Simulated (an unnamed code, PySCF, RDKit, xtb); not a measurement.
**HfI2Cl2: ranking a sample of isomers**

A sample of isomers of HfI2Cl2 is drawn. Aim: find which of them has the lowest free energy at 298.15 K, then its properties. The sample is small against all isomers, and the most stable one of this formula need not be in it. One structure proposed beforehand is put among the starts (marked given), to see whether the search confirms or beats it.

Plan: many cheap relaxations first (GFN2-xTB), then density-functional screening, relaxation at PBE0-D4/def2-SVP, vibrations (at GFN2-xTB) and a final energy. The numbers are computed, not measured.

1 further run of the same task is left out (set aside as unsound or not needed).

### 1 Candidates

Isomers were drawn by moving bonds and hydrogen atoms under normal valences; this is a sample, not all of them. O–O, O–halogen and N–halogen bonds and N–N–N chains are not drawn. That gives 1 candidate.

```csv
label,SMILES,spin
c419,[Cl][Hf]([Cl])([I])[I],singlet
```

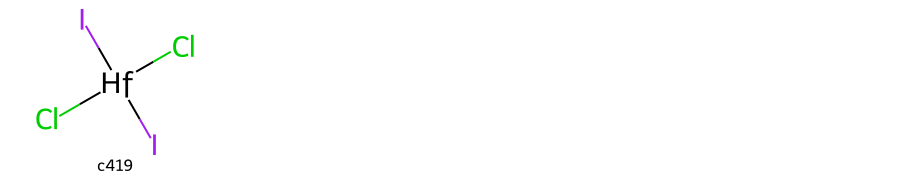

Structural formulas of the candidates.

Candidates are built by distance geometry, with a force field where one applies, in up to four conformers (letters a to d). 6 more come from a given structure, shaken or with two atoms exchanged.

### 2 Cheap relaxation of all starts

All 8 starts are relaxed the same way. One of them, c419a (given structure), in full:

start.xyz reads:

```xyz
5
c419a
Cl     0.043600    -0.992000     2.784700
Cl     2.127800    -1.147200    -0.859800
Hf    -0.210300     0.107000     0.067500
I     -2.287200    -0.865700    -1.603000
I      0.376100     2.824200    -0.430800
```

On the command line:

```bash
$ xtb start.xyz --gfn 2 --opt
```

Output, shortened:

```text
* xtb version 6.7.1
[...]
          :  # basis functions                  50          :
[...]
          :  # electrons                        32          :
[...]
          :  Hamiltonian                  GFN2-xTB          :
[...]
          :  net charge                          0          :
          :  unpaired electrons                  0          :
[...]
   *** convergence criteria satisfied after 28 iterations ***
[...]
   *** GEOMETRY OPTIMIZATION CONVERGED AFTER 13 ITERATIONS ***
[...]
   *** convergence criteria satisfied after 3 iterations ***
[...]
         ::                     SUMMARY                     ::
         :::::::::::::::::::::::::::::::::::::::::::::::::::::
         :: total energy             -18.476454007201 Eh    ::
         :: gradient norm              0.000145878529 Eh/a0 ::
         :: HOMO-LUMO gap              3.164043808521 eV    ::
         ::.................................................::
         :: SCC energy               -18.502894012135 Eh    ::
         :: -> isotropic ES           -0.018159498240 Eh    ::
         :: -> anisotropic ES         -0.010353339098 Eh    ::
         :: -> anisotropic XC         -0.032403729188 Eh    ::
         :: -> dispersion             -0.006808948984 Eh    ::
         :: repulsion energy           0.026440004934 Eh    ::
         :: add. restraining           0.000000000000 Eh    ::
         :: total charge               0.000000000000 e     ::
         :::::::::::::::::::::::::::::::::::::::::::::::::::::
[...]
        16        2.0000           -0.4672370             -12.7142 (HOMO)
        17                         -0.3509605              -9.5501 (LUMO)
[...]
     #   Z          covCN         q      C6AA      α(0)
     1  17          0.731    -0.389   111.511    16.152
     2  17          0.731    -0.389   111.514    16.152
     3  72          3.039     1.123   131.604    24.696
     4  53          0.794    -0.172   384.355    33.845
     5  53          0.794    -0.173   384.367    33.845
[...]
     #   Z sym  total        # sym  WBO       # sym  WBO       # sym  WBO
 ---------------------------------------------------------------------------
     1  17      1.071 --     3      0.836
     2  17      1.071 --     3      0.836
     3  72      3.609 --     4      0.969     5      0.968     1      0.836
                             2      0.836
     4  53      1.201 --     3      0.969
     5  53      1.200 --     3      0.968
 ---------------------------------------------------------------------------
[...]
molecular dipole:
                 x           y           z       tot (Debye)
 q only:       -0.546       0.526      -0.442
   full:        1.342      -1.297       1.087       5.491
molecular quadrupole (traceless):
[...]
          | TOTAL ENERGY              -18.476454007201 Eh   |
          | GRADIENT NORM               0.000145878529 Eh/α |
          | HOMO-LUMO GAP               3.164043808521 eV   |
           -------------------------------------------------
[...]
```

Hardware: 2 threads of Arm Neoverse V1, shared host.

### 3 The minima found

7 of the 8 relaxations converged; 5 ended on a minimum already found. 2 distinct structures remain:

```
label    start            SMILES after     spin  energy (kcal/mol)
c419a    given  [Cl][Hf]([Cl])([I])[I]  singlet                0.0
 c772  altered  [Cl][I][Hf]([Cl])[I] ‡  singlet               92.2
```

‡ marks the bonded skeleton alone, with all bonds drawn single: no Lewis structure was assigned that passes a check against the bond lengths.

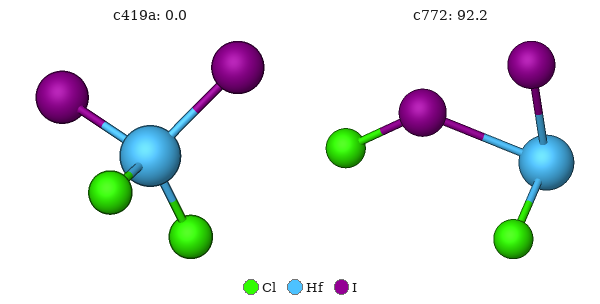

The 2 lowest minima that did not fall apart, with their GFN2-xTB energies in kcal/mol.

### 4 Second filter: single points

A choice of the minima (the low ones first, few conformers of a pattern, up to a cap) and the lowest that fell apart get a single point at r2SCAN-D4/def2-SVP on the tight-binding geometry. The lowest singlets are also tried as triplets at the same geometry (label ending in t). The first, c419a:

input.yaml reads:

```yaml
basis:
  gaussian: {orbitals: def2-SVP}
crystal:
  periodic: [false, false, false]
  atoms:
    - {symbol: Cl, position_ang: [-0.083135, -0.687866, 2.241738]}
    - {symbol: Cl, position_ang: [1.942168, -1.117540, -0.768139]}
    - {symbol: Hf, position_ang: [0.094549, -0.096432, 0.060096]}
    - {symbol: I, position_ang: [-2.159749, -0.810176, -1.351127]}
    - {symbol: I, position_ang: [0.256167, 2.638315, -0.223967]}
hamiltonian: {xc: r2scan, dispersion: d4}
scf: {lower_state_search: "off"}
output: {orbitals: {seedname: orbitals}}
```

On the command line:

```bash
$ dft run input.yaml --threads 2 --pin off --max-ram 5220MiB --events-out events.jsonl --progress --plain --runs-dir runs
```

Output, shortened:

```text
Warning: RAYON_NUM_THREADS=2 ignored (pool sized by the plan → 2); use --threads N
Functional definition: r2SCAN
  name "r2SCAN"
[...]
1336 factors; their error is unknown
[...]
mean field -42559.47160477 eV, -1564.0317336293 hartree, gradient 3.3e-6 eV, S^2 0.000000; 0 other end points of the search recorded, 0 dependent functions left out
reference -42559.47162455 eV, -1564.0317343563 hartree; 48, 48 occupied and 72, 72 virtual orbitals, 1336 factors
Total energy: -42559.53053385 eV, -1564.0338992332 hartree
Checks for a lower state left out: stability, starts, cluster_reference, orbital_swaps, neighbouring_geometries, increment
```

Wall time 3.9 s (2 threads of Arm Neoverse V1, shared host); peak memory 0.18 GiB.

Relative energies in kcal/mol, each column from its lowest structure that stays in one piece:

| label | SMILES | spin | GFN2-xTB | r2SCAN-D4/def2-SVP |
| --- | --- | --- | --- | --- |
| c419a | [Cl][Hf]([Cl])([I])[I] | singlet | 0.0 | 0.0 |
| c419at | [Cl][Hf]([Cl])([I])[I] | triplet | – | 88.7 |
| c772t | [Cl][I][Hf]([Cl])[I] ‡ | triplet | – | 189.9 |
| c772 | [Cl][I][Hf]([Cl])[I] ‡ | singlet | 92.2 | 208.5 |

‡ marks the bonded skeleton alone, with all bonds drawn single: no Lewis structure was assigned that passes a check against the bond lengths.

### 5 Third filter: density-functional geometries

3 candidates are relaxed at PBE0-D4/def2-SVP (chosen among the lowest in one piece, with other spins of them). The first, c419a:

input.yaml reads:

```yaml
crystal:
  periodic: [false, false, false]
  atoms:
    - symbol: Cl
      position_ang: [-0.083135, -0.687866, 2.241738]
    - symbol: Cl
      position_ang: [1.942168, -1.117540, -0.768139]
    - symbol: Hf
      position_ang: [0.094549, -0.096432, 0.060096]
    - symbol: I
      position_ang: [-2.159749, -0.810176, -1.351127]
    - symbol: I
      position_ang: [0.256167, 2.638315, -0.223967]
basis:
  gaussian:
    orbitals: def2-SVP
hamiltonian:
  xc: {name: PBE0}
  dispersion: d4
scf:
  lower_state_search: "off"
relax:
  f_tol: 0.006
```

On the command line:

```bash
$ dft run input.yaml --threads 2 --pin off --max-ram 5220MiB --events-out events.jsonl --progress --plain --runs-dir runs
```

Output, shortened:

```text
Warning: RAYON_NUM_THREADS=2 ignored (pool sized by the plan → 2); use --threads N
[...]
Functional definition: PBE0
  name "PBE0"
[...]
1429 factors; integrals over basis functions are off by at most 3.1e-4 eV
[...]
mean field -42546.03939040 eV, -1563.5381088558 hartree, gradient 5.8e-6 eV, S^2 0.000000; 0 other end points of the search recorded, 0 dependent functions left out
[...]
reference -42546.03943527 eV, -1563.5381105048 hartree; 48, 48 occupied and 72, 72 virtual orbitals, 1429 factors
relax step   1: F+E_penalty+E_count = -42546.26852984 eV  Δ(F+E_penalty+E_count) = +0.000e0 eV  max|allowed force component| = 1.291e0 eV/Å  Δτ_max = 0.0000 Å  (14 SCF iters, accepted)
[...]
relax step   3: F+E_penalty+E_count = -42546.38469132 eV  Δ(F+E_penalty+E_count) = -1.137e-2 eV  max|allowed force component| = 3.170e-2 eV/Å  Δτ_max = 0.0289 Å  (20 SCF iters, accepted)
[...]
relax step   4: F+E_penalty+E_count = -42546.38476589 eV  Δ(F+E_penalty+E_count) = -7.457e-5 eV  max|allowed force component| = 4.620e-3 eV/Å  Δτ_max = 0.0022 Å  (21 SCF iters, accepted)
Total energy: -42546.38481060 eV, -1563.5508028142 hartree
Atom 0 at    -0.160165    -0.642854     2.274205 Å, force    -0.000114    -0.001438     0.004620 eV/Å
Atom 1 at     1.946089    -1.091821    -0.859543 Å, force     0.003972    -0.002295    -0.001467 eV/Å
Atom 2 at     0.064069    -0.066956     0.035548 Å, force    -0.002425     0.002355    -0.001997 eV/Å
Atom 3 at    -2.113262    -0.868630    -1.313083 Å, force     0.000283     0.002121    -0.000107 eV/Å
Atom 4 at     0.313269     2.596562    -0.178526 Å, force    -0.001715    -0.000743    -0.001049 eV/Å
Dipole moment:    -0.044704     0.043161    -0.036225 e Å
Checks for a lower state left out: stability, starts, cluster_reference, orbital_swaps, neighbouring_geometries, increment
```

Wall time 21 s (2 threads of Arm Neoverse V1, shared host); peak memory 0.31 GiB.

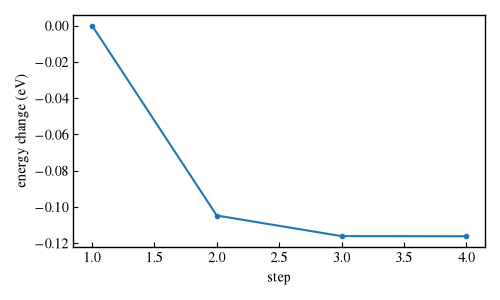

Energy along the run, all evaluated steps.

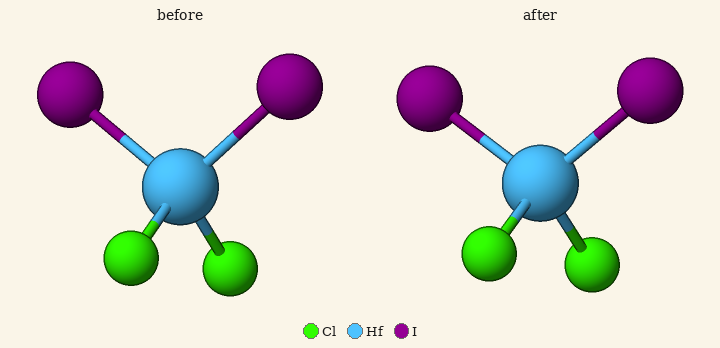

Before and after, at one scale.

After the run. Bond lengths: Cl1–Hf3 2.322 Å, Cl2–Hf3 2.322 Å, Hf3–I4 2.684 Å, Hf3–I5 2.684 Å. Angles: Cl1–Hf3–Cl2 109.9°, Cl1–Hf3–I4 109.4°, Cl1–Hf3–I5 109.4°, Cl2–Hf3–I4 109.4°, Cl2–Hf3–I5 109.4°, I4–Hf3–I5 109.4°.

### 6 Ranking at PBE0-D4/def2-SVP

```csv
label,spin,r2SCAN-D4/def2-SVP (kcal/mol),"PBE0-D4/def2-SVP, relaxed (kcal/mol)",time,note
c419a,singlet,0.0,0.0,21 s,
c419at,triplet,88.7,64.8,2.2 min,
c772t,triplet,189.9,64.8,7.3 min,same minimum as c419at
```

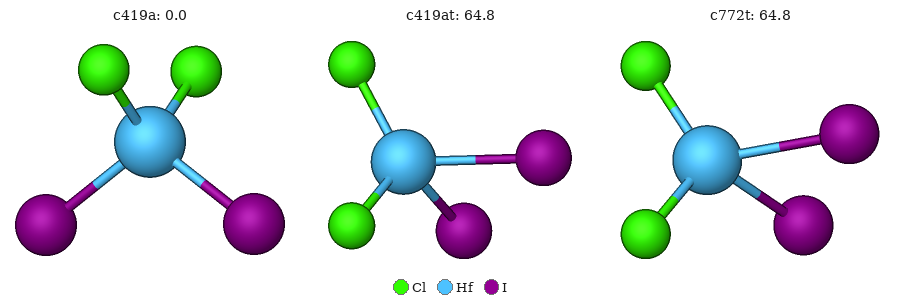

The relaxed structures, with energies at PBE0-D4/def2-SVP in kcal/mol.

### 7 Are they minima? Harmonic frequencies

The lowest few in one piece go on as finalists. In this search the thermal terms come from GFN2-xTB at its own nearest minimum. The first, c419a:

start.xyz reads:

```xyz
5
c419a
Cl    -0.160165    -0.642854     2.274205
Cl     1.946089    -1.091821    -0.859543
Hf     0.064069    -0.066956     0.035548
I     -2.113262    -0.868630    -1.313083
I      0.313269     2.596562    -0.178526
```

On the command line:

```bash
$ xtb start.xyz --gfn 2 --ohess tight
```

Output, shortened:

```text
* xtb version 6.7.1
[...]
          :  # basis functions                  50          :
[...]
          :  # electrons                        32          :
[...]
          :  Hamiltonian                  GFN2-xTB          :
[...]
          :  net charge                          0          :
          :  unpaired electrons                  0          :
[...]
   *** convergence criteria satisfied after 27 iterations ***
[...]
   *** GEOMETRY OPTIMIZATION CONVERGED AFTER 12 ITERATIONS ***
[...]
   *** convergence criteria satisfied after 3 iterations ***
[...]
         ::                     SUMMARY                     ::
         :::::::::::::::::::::::::::::::::::::::::::::::::::::
         :: total energy             -18.476454117724 Eh    ::
         :: gradient norm              0.000011802898 Eh/a0 ::
         :: HOMO-LUMO gap              3.164330445638 eV    ::
         ::.................................................::
         :: SCC energy               -18.502939927613 Eh    ::
         :: -> isotropic ES           -0.018144596288 Eh    ::
         :: -> anisotropic ES         -0.010358257474 Eh    ::
         :: -> anisotropic XC         -0.032410285053 Eh    ::
         :: -> dispersion             -0.006809796671 Eh    ::
         :: repulsion energy           0.026485809889 Eh    ::
         :: add. restraining           0.000000000000 Eh    ::
         :: total charge               0.000000000000 e     ::
         :::::::::::::::::::::::::::::::::::::::::::::::::::::
[...]
        16        2.0000           -0.4672439             -12.7144 (HOMO)
        17                         -0.3509576              -9.5500 (LUMO)
[...]
     #   Z          covCN         q      C6AA      α(0)
     1  17          0.731    -0.389   111.512    16.152
     2  17          0.731    -0.389   111.512    16.152
     3  72          3.039     1.123   131.606    24.696
     4  53          0.794    -0.172   384.361    33.845
     5  53          0.794    -0.172   384.361    33.845
[...]
          | TOTAL ENERGY              -18.476454117737 Eh   |
          | TOTAL ENTHALPY            -18.463723383705 Eh   |
          | TOTAL FREE ENERGY         -18.513316136784 Eh   |
          | GRADIENT NORM               0.000011996408 Eh/α |
[...]
```

### 8 Zero-point energy and free-energy terms

As xtb prints them, at 298.15 K, with its own treatment of low modes:

```csv
label,SMILES,spin,lowest mode (cm⁻¹),zero-point (kcal/mol),G − E (kcal/mol)
c419a,[Cl][Hf]([Cl])([I])[I],singlet,35,1.7,-23.1
c419at,[Cl][Hf]([Cl])([I])[I] ‡,triplet,21,1.5,-23.7
```

‡ marks the bonded skeleton alone, with all bonds drawn single: no Lewis structure was assigned that passes a check against the bond lengths.

### 9 Last filter: a higher level

Each finalist gets a single point at CCSD(T)/def2-SVP + MP2/def2-TZVPP - MP2/def2-SVP.

c419a, CCSD(T)/def2-SVP:

input.yaml reads:

```yaml
crystal:
  periodic: [false, false, false]
  atoms:
    - {symbol: Cl, position_ang: [-0.160165, -0.642854, 2.274205]}
    - {symbol: Cl, position_ang: [1.946089, -1.091821, -0.859543]}
    - {symbol: Hf, position_ang: [0.064069, -0.066956, 0.035548]}
    - {symbol: I, position_ang: [-2.113262, -0.868630, -1.313083]}
    - {symbol: I, position_ang: [0.313269, 2.596562, -0.178526]}
basis:
  gaussian:
    orbitals: def2-SVP
correlation:
  method: ccsd_t
  frozen_orbitals: {Hf: 0, Cl: 5, I: 4}
```

On the command line:

```bash
$ dft run input.yaml --threads 2 --pin off --max-ram 5220MiB --events-out events.jsonl --progress --plain --runs-dir runs
```

Output, shortened:

```text
Warning: RAYON_NUM_THREADS=2 ignored (pool sized by the plan → 2); use --threads N
Functional definition: HF
  name "HF"
[...]
1308 factors; integrals over basis functions are off by at most 7.2e-4 eV
[...]
mean field -42444.36713244 eV, -1559.8017222917 hartree, gradient 2.2e-6 eV, S^2 0.000000; 0 other end points of the search recorded, 0 dependent functions left out
18 core orbitals not correlated: weight in the atoms' cores, before any rotation towards them, 1.000 or more for the frozen orbitals, at most 0.000 for the correlated occupied ones
reference -42444.36713244 eV, -1559.8017222917 hartree; 30, 30 occupied and 72, 72 virtual orbitals, 1308 factors
second order -19.58111000 eV of doubles, -0.00000000 eV of singles
cycle   1  -19.61039928 eV  change   -2.9e-2 eV  update   1.7e-1
[...]
cycle   9  -20.21617171 eV  change   -5.9e-5 eV  update   3.4e-5
perturbative correction -0.69047611 eV, -0.0253745291 hartree
Total energy: -42465.27378025 eV, -1560.5700274279 hartree
```

Wall time 41 s (2 threads of Arm Neoverse V1, shared host); peak memory 0.78 GiB.

### 10 c419a at MP2/def2-TZVPP

input.yaml: that of step 9 with these lines changed.

```diff
@@ -10,5 +10,5 @@
   gaussian:
-    orbitals: def2-SVP
+    orbitals: def2-TZVPP
 correlation:
-  method: ccsd_t
+  method: mp2
   frozen_orbitals: {Hf: 0, Cl: 5, I: 4}
```

On the command line:

```bash
$ dft run input.yaml --threads 2 --pin off --max-ram 5220MiB --events-out events.jsonl --progress --plain --runs-dir runs
```

Output:

```text
Warning: RAYON_NUM_THREADS=2 ignored (pool sized by the plan → 2); use --threads N
[... 2 set-up lines as earlier in the session ...]
  exchange = exact_x
  correlation = 0
1823 factors; integrals over basis functions are off by at most 8.8e-4 eV
mean field evaluation 1: about -42450.9098 eV, gradient 3.0e1 eV
mean field evaluation 2: about -42451.0279 eV, gradient 3.0e1 eV
mean field evaluation 4: about -42453.9651 eV, gradient 2.8e0 eV
mean field evaluation 8: about -42454.0042 eV, gradient 2.9e-1 eV
mean field evaluation 16: about -42454.0048 eV, gradient 3.1e-6 eV
mean field -42454.00479679 eV, -1560.1558999241 hartree, gradient 3.1e-6 eV, S^2 0.000000; 0 other end points of the search recorded, 0 dependent functions left out
18 core orbitals not correlated: weight in the atoms' cores, before any rotation towards them, 1.000 or more for the frozen orbitals, at most 0.000 for the correlated occupied ones
reference -42454.00479679 eV, -1560.1558999241 hartree; 30, 30 occupied and 192, 192 virtual orbitals, 1823 factors
second order -45.86912313 eV of doubles, -0.00000000 eV of singles
Total energy: -42499.87391992 eV, -1561.8415591079 hartree
```

It took 11 s on 2 threads of Arm Neoverse V1, shared host; peak memory 0.76 GiB.

### 11 c419at at CCSD(T)/def2-SVP

input.yaml reads:

```yaml
crystal:
  periodic: [false, false, false]
  atoms:
    - symbol: Cl
      position_ang: [-0.028067, -0.802743, 2.477514]
    - symbol: Cl
      position_ang: [2.162550, -1.268532, -0.780444]
    - symbol: Hf
      position_ang: [0.297270, -0.292129, 0.224516]
    - symbol: I
      position_ang: [-2.077663, -0.121582, -1.396226]
    - symbol: I
      position_ang: [-0.304090, 2.411287, -0.566760]
basis:
  gaussian:
    orbitals: def2-SVP
magnetization:
  spin_polarized: true
  initial_magnetization: 2
correlation:
  method: ccsd_t
  frozen_orbitals: {Hf: 0, Cl: 5, I: 4}
scf:
  omitted_lower_state_checks: [cluster_reference]
```

On the command line:

```bash
$ dft run input.yaml --threads 2 --pin off --max-ram 5220MiB --events-out events.jsonl --progress --plain --runs-dir runs
```

Output, shortened:

```text
Warning: RAYON_NUM_THREADS=2 ignored (pool sized by the plan → 2); use --threads N
[... 2 set-up lines as earlier in the session ...]
[...]
1309 factors; integrals over basis functions are off by at most 7.4e-4 eV
[...]
mean field -42441.88021039 eV, -1559.7103295921 hartree, gradient 7.6e-6 eV, S^2 2.019156; 8 other end points of the search recorded, 0 dependent functions left out
18 core orbitals not correlated: weight in the atoms' cores, before any rotation towards them, 1.000 or more for the frozen orbitals, at most 0.000 for the correlated occupied ones
reference -42441.88021039 eV, -1559.7103295921 hartree; 31, 29 occupied and 71, 73 virtual orbitals, 1309 factors
second order -18.73420548 eV of doubles, -0.00000000 eV of singles
cycle   1  -19.15673745 eV  change   -4.2e-1 eV  update   1.3e-1
[...]
cycle  12  -19.69343605 eV  change   -3.9e-5 eV  update   4.0e-5
perturbative correction -0.58591672 eV, -0.0215320422 hartree
Total energy: -42462.15956316 eV, -1560.4555820606 hartree
Checks for a lower state left out: cluster_reference
```

Run time: 3.6 min. Hardware: 2 threads of Arm Neoverse V1, shared host; peak memory 2.1 GiB.

### 12 Free energies and the winner

Energies in kcal/mol from c419a; G adds the thermal terms to the CCSD(T)/def2-SVP + MP2/def2-TZVPP - MP2/def2-SVP energy. The columns left of the relaxed level are at the tight-binding geometries.

```csv
label,SMILES,spin,r2SCAN-D4/def2-SVP,PBE0-D4/def2-SVP,HF/def2-SVP,MP2/def2-SVP,CCSD(T)/def2-SVP + MP2/def2-TZVPP - MP2/def2-SVP,G,share at equilibrium,T1
c419a,[Cl][Hf]([Cl])([I])[I],singlet,0.0,0.0,0.0,0.0,0.0,0.0,100.0 %,0.014
c419at,[Cl][Hf]([Cl])([I])[I] ‡,triplet,88.7,64.8,57.3,76.9,72.9,72.4,< 0.1 %,0.015
```

‡ marks the bonded skeleton alone, with all bonds drawn single: no Lewis structure was assigned that passes a check against the bond lengths.

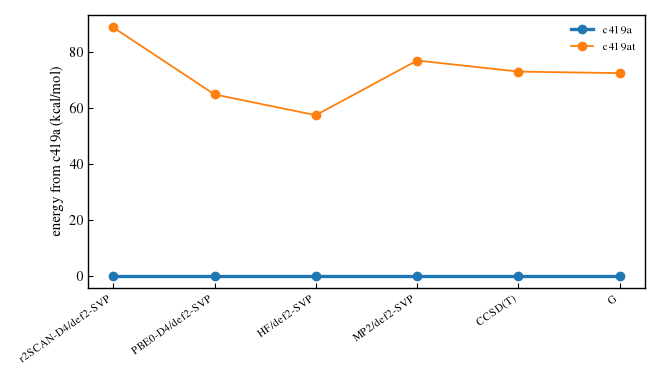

The finalists at each level, measured from c419a.

Lowest found: c419a, `[Cl][Hf]([Cl])([I])[I]`, a singlet. Bond lengths: Cl1–Hf3 2.322 Å, Cl2–Hf3 2.322 Å, Hf3–I4 2.684 Å, Hf3–I5 2.684 Å. Angles: Cl1–Hf3–Cl2 109.9°, Cl1–Hf3–I4 109.4°, Cl1–Hf3–I5 109.4°, Cl2–Hf3–I4 109.4°, Cl2–Hf3–I5 109.4°, I4–Hf3–I5 109.4°.

```xyz
5

Cl   -0.1602   -0.6429    2.2742
Cl    1.9461   -1.0918   -0.8595
Hf    0.0641   -0.0670    0.0355
I    -2.1133   -0.8686   -1.3131
I     0.3133    2.5966   -0.1785
```

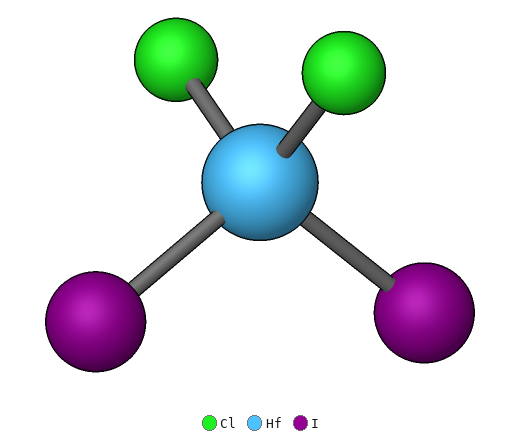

The lowest structure found, seen from a chosen angle (chlorine green, hafnium blue, iodine purple).

[end of part 1 of 2]
